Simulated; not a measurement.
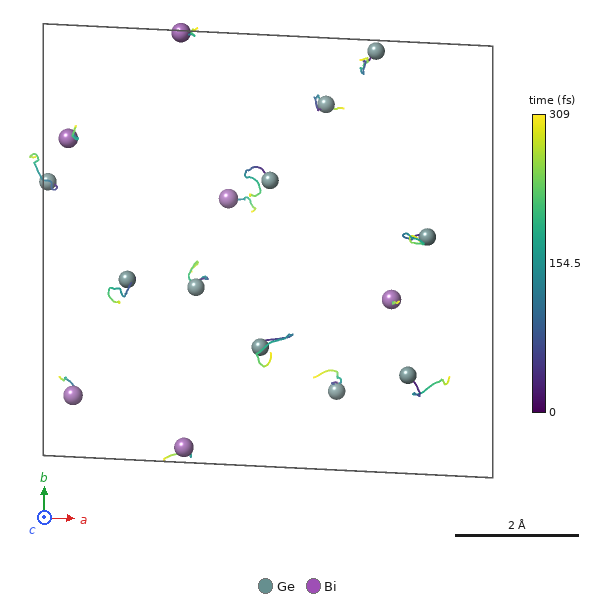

First-principles dynamics of an amorphous cell of composition Ge5Bi3 (16 atoms in the cell), 309 fs long. It starts from the last geometry of an earlier run, with fresh velocities. Lines trace each atom's path, coloured by time; spheres stand at the starting positions. Seen along the c axis in the simulation cell.

Theory: DFT PBE, scalar-relativistic, plane waves, PAW. Settings: plane-wave cutoff 420 eV; k-point mesh 1 × 1 × 1; Fermi-Dirac smearing 0.0862 eV; volume 0.96 times that of the reference cell; set temperature 1000 K; time step 3 fs.

How do the atoms move?

Root-mean-square distances from the starting positions over the second half, with the common drift of all atoms taken out: Ge 0.45 Å, Bi 0.36 Å. Against the typical shortest distance between atoms in the first frame, about 2.6 Å these are large excursions, but over 309 fs one can't yet tell strong vibration from the start of diffusion. Over the second half the temperature averages 1120 K (spread ±164 K). The potential energy in the second half lies on average 76.9 meV per atom below the first frame. The mean pressure there is 8.2 GPa.

Limits of the set-up: the periodic images lie only 7.0 Å apart, so the values are limited by the cell's size.

Cost: 3.9 min on 2 threads of Arm Neoverse V2, with other jobs on the host, peak memory 0.61 GiB.
